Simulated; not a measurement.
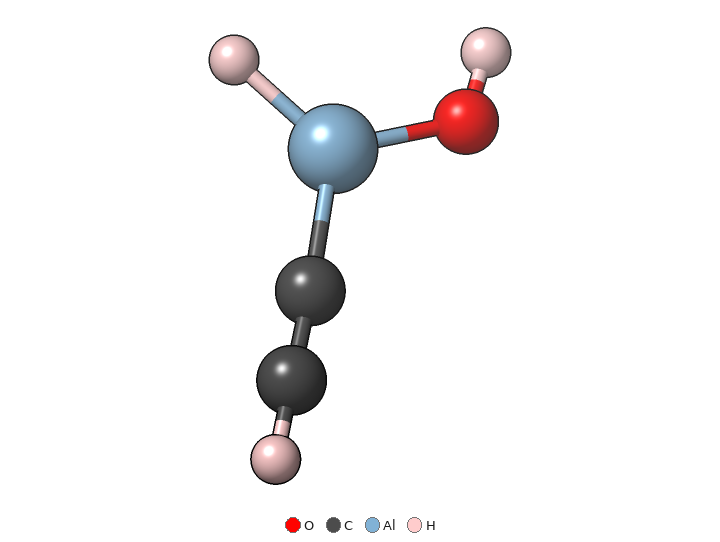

The geometry was computed by an optimisation with PBE0-D4/def2-TZVP. No frequency run is at hand to confirm it as a minimum. Level of theory: RHF-CCSD(T), frozen core/def2-TZVPP.

Computed properties:

The species is C₂H₃AlO.
- T1 diagnostic: 0.014

Timing: the CCSD(T)/def2-TZVPP run behind this (7 atoms in its input) took 38 s of wall time on 2 threads of Arm Neoverse V1. The host was shared, so the time is rough. The program was a development build.
